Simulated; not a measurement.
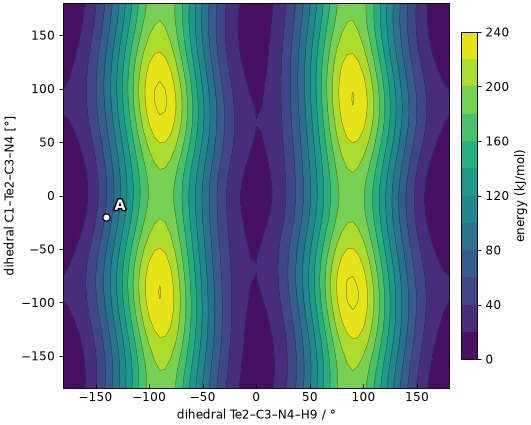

C₂H₅NTe, SMILES C[Te]C=N. 
- The first coordinate is: dihedral Te2–C3–N4–H9; the second: dihedral C1–Te2–C3–N4.
- Nothing is relaxed (all other coordinates rigid).
- Grid: 18 × 18 points.
- Points are written as (first, second).
- Energies: kJ/mol, counted from the lowest grid point.
- The dihedral twists a double bond; near 90° a spin-restricted reference is unreliable.
- All numbers below come from RHF/def2-TZVP.

Drawn: filled contours, the point A. Between grid points the surface is interpolated.

Q: Is A at rest? If not, where is it pushed?

A: A, at (−140°, −20°), is not a stationary point. The computed force is 2.8 kJ/mol for each degree towards smaller values of dihedral Te2–C3–N4–H9 and 0.41 kJ/mol for each degree towards larger values of dihedral C1–Te2–C3–N4.

Timing: the run behind this (9 atoms in its input) took 32 min of wall time on one thread of Arm Neoverse V2. The host was shared, and the program was a development build.
